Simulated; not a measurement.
# 1T-IrSeTe monolayer: dipole of the cell against applied field, fitted and tested on a withheld row

System: 1T-IrSeTe monolayer, 1 Te, 1 Ir and 1 Se in the cell. Cell as run: a = 3.653, b = 3.653, c = 20.873 Å, angles 90.0, 90.0, 120.0°, 3 atoms. From the study “1T-IrSeTe monolayer in a perpendicular field”.

Method: plane-wave DFT, PBEsol-D3(BJ), built-in PAW; response to a field along the normal, atoms held. The program's warnings: xc potential rough in thin density. There is no gap over 0.03 eV, with or without the field. The first relaxation ran with spin and lost its moment, and the later runs have none; other magnetic states were not tried. Spin-orbit coupling is left out, which matters for the bands of elements this heavy.

Computed values, one withheld:

```tsv
applied field (V/Å)	dipole of the cell (e·Å)
-0.2	?
-0.1	-0.0444
0	-0.0099
0.1	0.0246
0.2	0.0592
0.35	0.1111
```

What dipole of the cell should the row at applied field = -0.2 V/Å hold? Fit a suitable law to the other rows.

**Law.** In a weak field the induced dipole is proportional to the field, so the points should lie on a straight line whose intercept is the permanent dipole. In symbols, p = c0 + c1 F, with dipole of the cell in e·Å.

**Fit.** Least squares on 5 rows: the means are 0.11 for F and 0.02812 for the value; the sums about the means are Sxx = 0.122 and Sxy = 0.042159. So c1 = Sxy/Sxx = 0.345566 and c0 = 0.02812 − c1 × 0.11 = -0.0098922.

```tsv
applied field (V/Å)	computed	fit	computed − fit
-0.1	-0.0444	-0.04445	0.00005
0	-0.0099	-0.00989	-0.00001
0.1	0.0246	0.02466	-0.00006
0.2	0.0592	0.05922	-0.00002
0.35	0.1111	0.11106	0.00004
```

The slope, 0.346 e Å²/V, is the response of the cell; times 14.40 eV Å it is a polarisability volume α of 4.98 Å³. Over the cell's area of 11.56 Å², 4πα/A = 5.41 Å, which in a slab model is d (1 − 1/ε).

**Prediction.** At applied field = -0.2 V/Å the law predicts -0.07901 e·Å. The computed value is -0.0788 e·Å, 0.00021 above the prediction (0.3 % of it). The row lies beyond the fitted rows, so this is an extrapolation. The miss is 4.8 times the rms residual of the fit, 0.00004.

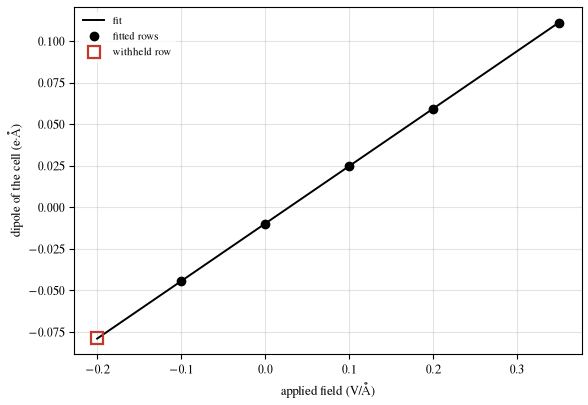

The rows, the fitted law and the withheld row.

Wall times in the study that this comes from, which may hold more runs than are used here (PBEsol-D3(BJ), TeIrSe, 3 atoms, k-mesh 18×18×1, cutoff 420 eV), all on 4 threads of Intel Xeon Platinum 8488C (Sapphire Rapids), shared host:

| run | runs | wall time |
| --- | --- | --- |
| SCF, bands and DOS | 2 | 13 to 14 s each |
| SCF and bands | 4 | 7.5 to 7.6 s each |

[Logs are printed without paths, hosts, clocks, repeated set-up lines and the standing remarks that a program may print on its own settings, such as how far it seeks lower states.]

[Hosts, paths, dates, database ids (printed as entryN), source tags and the programs' standing remarks are cut or masked in the printed files.]

[Maps of the electrostatic potential energy from the program leave out the sawtooth potential of an applied field or a dipole correction, so their vacuum need not be flat; planar profiles and work functions include it.]
